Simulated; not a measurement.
# CaS3 (element-swapped structure, charge +1): how the settings move a relaxation

Aim: see which settings change the result for CaS3 (element-swapped structure, charge +1), by how much, and at what cost.

Computed with an electronic-structure code (reference: DFT PBE, plane waves, PAW, scalar-relativistic, no spin polarisation, unless a step's input says otherwise).

## (1) The system as given

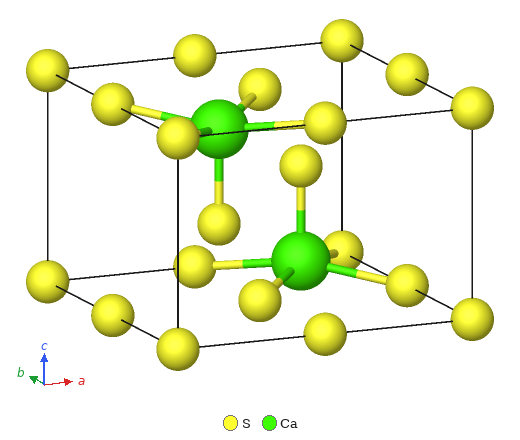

The starting structure, seen slightly off an axis (sulfur yellow, calcium green). Atoms on the faces are drawn again on the opposite ones.

Coordinates:

```
S Ca
1.0
     7.32851    0.00000    0.00000
     0.00000    7.32851    0.00000
     0.00000    0.00000    4.93798
S Ca
6 2
Direct
  0.25000 0.25000 0.47800
  0.75000 0.75000 0.52200
  0.00000 0.00000 0.00000
  0.50000 0.00000 0.00000
  0.50000 0.50000 0.00000
  0.00000 0.50000 0.00000
  0.25000 0.25000 0.92710
  0.75000 0.75000 0.07290
```

## (2) Reference

Input file input.yaml:

```yaml
crystal:
  lattice:
    - [7.328513, 0.0, 0.0]
    - [0.0, 7.328513, 0.0]
    - [0.0, 0.0, 4.937978]
  atoms:
    - { symbol: S, position: [0.25, 0.25, 0.478] }
    - { symbol: S, position: [0.75, 0.75, 0.522] }
    - { symbol: Ca, position: [0.25, 0.25, 0.9271] }
    - { symbol: Ca, position: [0.75, 0.75, 0.0729] }
    - { symbol: S, position: [0.0, 0.0, 0.0] }
    - { symbol: S, position: [0.5, 0.0, 0.0] }
    - { symbol: S, position: [0.5, 0.5, 0.0] }
    - { symbol: S, position: [0.0, 0.5, 0.0] }
  symmetry: { tolerance: 0.0003 }
kpoints:
  mp_grid: { grid: [3, 3, 4], shift: [0, 0, 0] }
magnetization:
  spin_polarized: false
scf:
  occupations: { method: fermi_dirac }
hamiltonian:
  pseudopotentials: { kind: paw }
  xc: pbe
total_charge: 1
basis:
  ecutwfc: 420
output:
  forces: true
  stress: true
  eigenvalues: true
  write_density: true
  write_potential: true
  elf: true
  volumetric_format: npy
relax:
  max_steps: 40
  cell: {}
```

Run with:

```bash
dft run input.yaml --threads 1 --pin off --max-ram 2560MiB --backend cpu --events-out ev --progress --plain --runs-dir out
```

Log (excerpt; [...] marks lines left out):

```text
Warning: RAYON_NUM_THREADS=1 ignored (pool sized by the plan → 1); use --threads N
[...]
Pseudopotentials: kind: paw
Pseudopotential: S, paw, valence charge 6, recommended cutoff 420 eV (normal), S.paw
Pseudopotential: Ca, paw, valence charge 10, recommended cutoff 420 eV (normal), Ca.paw
Functional definition: PBE
[...]
Crystal: 8 atoms, lattice volume = 265.204 Å³
Basis set: ecut = 420 eV, 5201 PW (Γ), exchange–correlation on 100×100×72 points (8 copies of the dense FFT grid, shifted against one another)
Bands: 36, of which v1, the nominal top of the filled ones, is band 28 counted from 1 (27 counted from 0)
Symmetry: 16 space group operations
Space group: P4/nmm (ITA 129), of the structure as read, at distance tolerance 1.9e-3 Å
k-points: 9 of 36
[...]
SCF iter   1: F=—  HF=-9042.966446 eV  |F-HF|=—  |Δ(HF+E_count)|=         —  Δρ=1.65e-2  dr2=1.35e0  ethr=1.77e-3  ⟨swp⟩=13.0  Hψ=1935  notcnv=0
[...]
relax step   1: F+E_penalty+E_count = -9042.49058890 eV  Δ(F+E_penalty+E_count) = +0.000e0 eV  max|allowed force component| = 5.329e0 eV/Å  Δτ_max = 0.0000 Å  P = +5.639 GPa  Ω = 265.204 Å³  (8 SCF iters, dr2 threshold 1.00e-7 eV, accepted)
[...]
relax step   5: F+E_penalty+E_count = -9046.41099882 eV  Δ(F+E_penalty+E_count) = -9.890e-1 eV  max|allowed force component| = 1.497e0 eV/Å  Δτ_max = 0.1955 Å  P = -0.871 GPa  Ω = 289.436 Å³  energy of the carried Pulay correction = -3.271e-4 eV  (6 SCF iters, dr2 threshold 8.00e-7 eV, accepted)
[...]
  atom   2  S      0.00000000     0.00000000     0.00159599
  atom   3  Ca     0.00000000     0.00000000     0.00280543
  atom   4  Ca     0.00000000     0.00000000    -0.00280543
  atom   5  S      0.00000000     0.00000000    -0.00000000
  atom   6  S      0.00000000    -0.00000000     0.00000000
  atom   7  S      0.00000000     0.00000000     0.00000000
  atom   8  S      0.00000000     0.00000000    -0.00000000
[...]
--- Stress (GPa, compression-positive) ---
        0.002854       0.000000       0.000000
        0.000000       0.002854       0.000000
        0.000000       0.000000       0.007920
  P = ⅓ Tr σ = 0.0045 GPa (0.045 kbar)
--- Band table (eV; the first three rows and the last of 9) ---
[...]
--- Relaxed structure (14 steps of the walk, 14 accepted, 2 SCFs on fresh bases) ---
  F+E_penalty+E_count = -9053.49877806 eV   max|allowed force component| = 2.805e-3 eV/Å   (the final SCF, on the basis selected at the relaxed cell)
  cell:  # Å, volume = 227.9734 Å³
    - [6.357293745449696, -1.7643274914260933e-33, 0.0]
    - [-1.7643274914260933e-33, 6.357293745449696, 0.0]
    - [0.0, 0.0, 5.640785966365716]
  atoms:
    - { symbol: S, position: [0.25, 0.25, 0.1694288932852245] }
    - { symbol: S, position: [0.75, 0.75, 0.8305711067147755] }
    - { symbol: Ca, position: [0.25, 0.25, 0.6911033102172819] }
    - { symbol: Ca, position: [0.75, 0.75, 0.30889668978271845] }
    - { symbol: S, position: [1.6286386393132111e-34, 1.7619632174920973e-34, -3.9521518939005153e-19] }
    - { symbol: S, position: [0.5, -2.6399293040175455e-34, -3.9521518939005177e-19] }
    - { symbol: S, position: [0.5, 0.5, -3.9521518939005177e-19] }
    - { symbol: S, position: [1.6943385276939522e-34, 0.5, -3.9521518939005143e-19] }
```

It took 1.9 min on 1 thread of an Arm CPU, shared host; peak memory 0.46 GiB.

## (3) Changed: mixing.algorithm broyden, mixing.beta 0.2, mixing.ndim 4, accuracy high

Edit input.yaml of step 2 so:

```diff
@@ -21,2 +21,3 @@
   occupations: { method: fermi_dirac }
+  mixing: { algorithm: broyden, beta: 0.2, ndim: 4 }
 hamiltonian:
@@ -31,6 +32,2 @@
   eigenvalues: true
-  write_density: true
-  write_potential: true
-  elf: true
-  volumetric_format: npy
 relax:
@@ -38 +35,2 @@
   cell: {}
+accuracy: high
```

Run with:

```bash
dft run input.yaml --threads 1 --pin off --max-ram 2560MiB --backend cpu --events-out ev --progress --plain --runs-dir out
```

Log (excerpt; [...] marks lines left out):

```text
Warning: RAYON_NUM_THREADS=1 ignored (pool sized by the plan → 1); use --threads N
[...]
[... 4 set-up lines as earlier in the session ...]
[...]
Crystal: 8 atoms, lattice volume = 265.204 Å³
Basis set: ecut = 420 eV, 5201 PW (Γ), exchange–correlation on 120×120×80 points (8 copies of the dense FFT grid, shifted against one another)
Bands: 36, of which v1, the nominal top of the filled ones, is band 28 counted from 1 (27 counted from 0)
[... 2 set-up lines as earlier in the session ...]
k-points: 9 of 36
[...]
SCF iter   1: F=—  HF=-9042.966751 eV  |F-HF|=—  |Δ(HF+E_count)|=         —  Δρ=1.65e-2  dr2=1.35e0  ethr=1.77e-3  ⟨swp⟩=13.0  Hψ=1936  notcnv=0
[...]
  F+E_penalty+E_count = -9053.49887471 eV   max|allowed force component| = 2.728e-3 eV/Å   (the final SCF, on the basis selected at the relaxed cell)
  cell:  # Å, volume = 227.9712 Å³
    - [6.35729325881778, -1.9016292417316258e-33, 0.0]
    - [-1.9016292417316258e-33, 6.35729325881778, 0.0]
    - [0.0, 0.0, 5.640731687902405]
  atoms:
    - { symbol: S, position: [0.25000000000000006, 0.25000000000000006, 0.16942947756534077] }
    - { symbol: S, position: [0.7500000000000001, 0.7500000000000001, 0.8305705224346589] }
    - { symbol: Ca, position: [0.25000000000000006, 0.25000000000000006, 0.6911025746327911] }
    - { symbol: Ca, position: [0.7500000000000001, 0.7500000000000001, 0.30889742536720893] }
    - { symbol: S, position: [-3.054018248948505e-35, 7.473362303309283e-35, -3.5130239056893476e-19] }
    - { symbol: S, position: [0.5000000000000001, -2.2255837188976e-34, -3.513023905689346e-19] }
    - { symbol: S, position: [0.5000000000000001, 0.5000000000000001, -3.5130239056893476e-19] }
    - { symbol: S, position: [9.757459985295976e-35, 0.5000000000000001, -3.5130239056893466e-19] }
```

Run time: 2.1 min. Hardware: 1 thread of an Arm CPU, shared host; peak memory 0.49 GiB.

Changing the mixing and accuracy level hardly moves the energy: 0.0 meV/atom.

## (4) Changing settings: chi_scale 0.1, ecutwfc 200 eV

Edit input.yaml of step 2 so:

```diff
@@ -21,2 +21,3 @@
   occupations: { method: fermi_dirac }
+  initial_density: { chi_scale: 0.1 }
 hamiltonian:
@@ -26,3 +27,3 @@
 basis:
-  ecutwfc: 420
+  ecutwfc: "200 eV"
 output:
@@ -31,6 +32,2 @@
   eigenvalues: true
-  write_density: true
-  write_potential: true
-  elf: true
-  volumetric_format: npy
 relax:
```

Run with:

```bash
dft run input.yaml --threads 1 --pin off --max-ram 2560MiB --backend cpu --events-out ev --progress --plain --runs-dir out
```

Log (excerpt; [...] marks lines left out):

```text
Warning: basis.ecutwfc = 200 eV is below the records' recommended 420 eV, and the density's cutoff is lower with it unless basis.ecutrho_ratio is high enough to keep the records' density cutoff: compare with a run at a higher cutoff
Warning: RAYON_NUM_THREADS=1 ignored (pool sized by the plan → 1); use --threads N
[...]
[... 4 set-up lines as earlier in the session ...]
[...]
Crystal: 8 atoms, lattice volume = 265.204 Å³
Basis set: ecut = 200 eV, 1695 PW (Γ), exchange–correlation on 72×72×48 points (8 copies of the dense FFT grid, shifted against one another)
Bands: 36, of which v1, the nominal top of the filled ones, is band 28 counted from 1 (27 counted from 0)
[... 2 set-up lines as earlier in the session ...]
k-points: 9 of 36
[...]
       -0.024821       0.000000       0.000000
        0.000000      -0.024821       0.000000
        0.000000       0.000000       0.045767
  P = ⅓ Tr σ = -0.0013 GPa (-0.013 kbar)
--- Band table (eV; the first three rows and the last of 9) ---
[...]
--- Relaxed structure (29 steps of the walk, 28 accepted, 9 SCFs on fresh bases) ---
  F+E_penalty+E_count = -9048.75870415 eV   max|allowed force component| = 1.511e-3 eV/Å   (the final SCF, on the basis selected at the relaxed cell)
  cell:  # Å, volume = 230.0672 Å³
    - [6.3776195969527345, -5.639669393799749e-33, 0.0]
    - [-3.937127690011146e-33, 6.3776195969527345, 0.0]
    - [0.0, 0.0, 5.656364943181176]
  atoms:
    - { symbol: S, position: [0.25, 0.25, 0.1711735388798608] }
    - { symbol: S, position: [0.75, 0.75, 0.8288264611201388] }
    - { symbol: Ca, position: [0.25, 0.25, 0.688831647692576] }
    - { symbol: Ca, position: [0.75, 0.75, 0.311168352307424] }
    - { symbol: S, position: [1.2731919775658432e-34, 3.5980954496015155e-34, 7.135829808431486e-19] }
    - { symbol: S, position: [0.5, -5.558826493464252e-34, 7.135829808431484e-19] }
    - { symbol: S, position: [0.5, 0.5, 7.13582980843149e-19] }
    - { symbol: S, position: [7.219031876022899e-34, 0.5, 7.135829808431489e-19] }
```

It took 90 s on 1 thread of an Arm CPU, shared host; peak memory 0.32 GiB.

Changing the start and cutoff moves the energy by +592.5 meV/atom, and the final volume goes from 227.97 to 230.07 Å³. The lower cutoff gives the higher energy: the smaller basis describes the state less well. The log warns that the cutoff is under what these potentials recommend, so the shift is basis error. These settings are too coarse to quote as the system's properties.

## (5) Changed: preconditioner local_kerker

Edit input.yaml of step 2 so:

```diff
@@ -21,2 +21,3 @@
   occupations: { method: fermi_dirac }
+  mixing: { preconditioner: local_kerker }
 hamiltonian:
@@ -31,6 +32,2 @@
   eigenvalues: true
-  write_density: true
-  write_potential: true
-  elf: true
-  volumetric_format: npy
 relax:
```

Run with:

```bash
dft run input.yaml --threads 1 --pin off --max-ram 2560MiB --backend cpu --events-out ev --progress --plain --runs-dir out
```

Log (excerpt; [...] marks lines left out):

```text
Warning: RAYON_NUM_THREADS=1 ignored (pool sized by the plan → 1); use --threads N
[...]
[... 4 set-up lines as earlier in the session ...]
[...]
Crystal: 8 atoms, lattice volume = 265.204 Å³
Basis set: ecut = 420 eV, 5201 PW (Γ), exchange–correlation on 100×100×72 points (8 copies of the dense FFT grid, shifted against one another)
Bands: 36, of which v1, the nominal top of the filled ones, is band 28 counted from 1 (27 counted from 0)
[... 2 set-up lines as earlier in the session ...]
k-points: 9 of 36
[...]
SCF iter   1: F=—  HF=-9042.966446 eV  |F-HF|=—  |Δ(HF+E_count)|=         —  Δρ=1.65e-2  dr2=1.35e0  ethr=1.77e-3  ⟨swp⟩=13.0  Hψ=1935  notcnv=0
[...]
  P = ⅓ Tr σ = 0.0046 GPa (0.046 kbar)
--- Band table (eV; the first three rows and the last of 9) ---
[...]
--- Relaxed structure (14 steps of the walk, 14 accepted, 2 SCFs on fresh bases) ---
  F+E_penalty+E_count = -9053.49876568 eV   max|allowed force component| = 2.655e-3 eV/Å   (the final SCF, on the basis selected at the relaxed cell)
  cell:  # Å, volume = 227.9737 Å³
    - [6.357334337265376, -1.0228980397762175e-32, 0.0]
    - [-1.0228980397762175e-32, 6.357334337265376, 0.0]
    - [0.0, 0.0, 5.640720942016275]
  atoms:
    - { symbol: S, position: [0.25, 0.25, 0.16942468074791012] }
    - { symbol: S, position: [0.75, 0.75, 0.8305753192520899] }
    - { symbol: Ca, position: [0.25, 0.25, 0.6911017668232429] }
    - { symbol: Ca, position: [0.75, 0.75, 0.3088982331767573] }
    - { symbol: S, position: [4.278961870984742e-34, -9.454624562291002e-35, 2.107814343413608e-18] }
    - { symbol: S, position: [0.5, 1.041959167288314e-34, 2.107814343413608e-18] }
    - { symbol: S, position: [0.5, 0.5, 2.1078143434136078e-18] }
    - { symbol: S, position: [3.3263134894639982e-34, 0.5, 2.107814343413608e-18] }
```

Wall time 1.7 min (1 thread of an Arm CPU, shared host); peak memory 0.45 GiB.

With the changed mixing the energy agrees within 0.5 meV/atom.

## (6) A further run, with the input changed

Edit input.yaml of step 2 so:

```diff
@@ -20,3 +20,3 @@
 scf:
-  occupations: { method: fermi_dirac }
+  max_iter: 75
 hamiltonian:
@@ -31,6 +31,2 @@
   eigenvalues: true
-  write_density: true
-  write_potential: true
-  elf: true
-  volumetric_format: npy
 relax:
```

Run with:

```bash
dft run input.yaml --threads 1 --pin off --max-ram 2560MiB --backend cpu --events-out ev --progress --plain --runs-dir out
```

Log:

```text
Error: YAML parse error: `scf.occupations.method` is required: fixed only where the cell keeps a band gap throughout the run, explicit beside scf.occupations.values (under evaluate: without them), else a smearing such as fermi_dirac (scf.occupations.width is optional; its entry in the input reference gives the default)
```

It took 0.01 s on 1 thread, shared host; peak memory 0.09 GiB.

## (7) Diagnosis

Nothing was computed: the input was turned down at the start. Its message: «`scf.occupations.method` is required: fixed only where the cell keeps a band gap throughout the run, explicit beside scf.occupations.values (under evaluate: without them) ...»

In the input, scf.occupations.method is missing. A required setting is missing, and the program won't guess it.

Fix: set scf.occupations.method to fermi_dirac.

## (8) All runs together

```
                                                                       run     ending    energy change  pressure (GPa)  gap (eV)  force (eV/Å)  cycles     time
                                                                 reference  converged                0             0.0      0.00          0.00     102  1.9 min
1: mixing.algorithm broyden, mixing.beta 0.2, mixing.ndim 4, accuracy high  converged     0.0 meV/atom             0.0      0.00          0.00     142  2.1 min
                                          2: chi_scale 0.1, ecutwfc 200 eV  converged  +592.5 meV/atom             0.0      0.00          0.00     250     90 s
                                            3: preconditioner local_kerker  converged     0.0 meV/atom             0.0      0.00          0.00     103  1.7 min
                                                        4: method left out    refused                -               -         -             -       -   0.01 s
```

Times don't compare one to one where runs were asked for different outputs or read a saved state (see the inputs); cycles may leave out searches for a lower state.

What this shows: Of the converged runs whose energies compare with the reference's, «chi_scale 0.1, ecutwfc 200 eV» moves the energy most (+592.5 meV/atom). Run 2 ran under the cutoff that the potentials recommend, as the log warns, so basis error is mixed into its values. 1 of the 4 altered inputs did not end normally.

The reference is no final answer either: it is run without spin, though an odd electron count or open d shells could carry moments; its mesh is coarse for a cell with so small a gap or none; the charged cell sits in a uniform background, which enters energy and pressure.
